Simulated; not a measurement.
# alpha-Ga2Se3 ferroelectric layer monolayer: gap against applied field, fitted and tested on a withheld row

System: alpha-Ga2Se3 ferroelectric layer monolayer, 3 Se and 2 Ga in the cell. Cell as run: a = 3.791, b = 3.791, c = 24.342 Å, angles 90.0, 90.0, 120.0°, 5 atoms. From the study “Alpha-Ga2Se3 ferroelectric layer monolayer in a perpendicular field”.

Method: plane-wave DFT, PBE-D3(BJ), built-in PAW (set soft_1); response to a field along the normal, atoms held; PAW set soft_1. The program's warnings: xc potential rough in thin density. Semilocal functionals give gaps that are too small, and excitons are not included. Spin-orbit coupling is left out.

The smaller of the gaps on the path and on the k-mesh, counted as 0 under 0.03 eV.

Results; the value marked ? is withheld:

| applied field (V/Å) | gap (eV) |
| --- | --- |
| -0.05 | 1.0516 |
| 0 | 1.0387 |
| 0.05 | 1.0256 |
| 0.1 | 1.0123 |
| 0.2 | ? |
| 0.3 | 0.9573 |

Choose a law, fit it, and give the withheld gap (applied field = 0.2 V/Å).

**Law.** A field shifts band edges to first order where they sit on different layers and to second order through mixing, so the gap is fitted as a parabola in the field. In symbols, E_g = c0 + c1 F + c2 F², with gap in eV.

**Fit.** Least squares on 5 rows gives c0 = 1.03869, c1 = -0.260113 and c2 = -0.037334.

| applied field (V/Å) | computed | fit | computed − fit |
| --- | --- | --- | --- |
| -0.05 | 1.0516 | 1.05160 | 0.00000 |
| 0 | 1.0387 | 1.03869 | 0.00001 |
| 0.05 | 1.0256 | 1.02559 | 0.00001 |
| 0.1 | 1.0123 | 1.01231 | -0.00001 |
| 0.3 | 0.9573 | 0.95730 | 0.00000 |

The linear term is -0.26 eV per V/Å and the quadratic one -0.0373 eV per (V/Å)².

**Prediction.** At applied field = 0.2 V/Å the law predicts 0.98517 eV. The computed value is 0.9852 eV, within one unit of its last digit of the prediction. The row lies between fitted rows, so this is an interpolation. The miss is of the size of the rounding of the printed values.

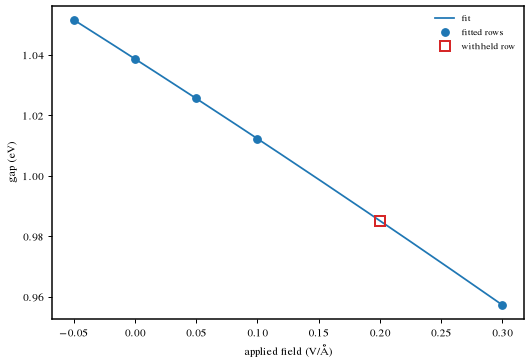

The rows, the fitted law and the withheld row.

Wall times in the study that this comes from, which may hold more runs than are used here (PBE-D3(BJ), Ga2Se3, 5 atoms, k-mesh 12×12×1, cutoff 420 eV), all on 4 threads of AMD EPYC 7R13 (Zen 3), shared host:

| run | runs | wall time |
| --- | --- | --- |
| SCF, bands and DOS | 2 | 26 to 28 s each |
| SCF and bands | 4 | 13 to 14 s each |

[Hosts, paths, dates, database ids (printed as entryN), source tags and the programs' standing remarks are cut or masked in the printed files.]

[Maps of the electrostatic potential energy from the program leave out the sawtooth potential of an applied field or a dipole correction, so their vacuum need not be flat; planar profiles and work functions include it.]
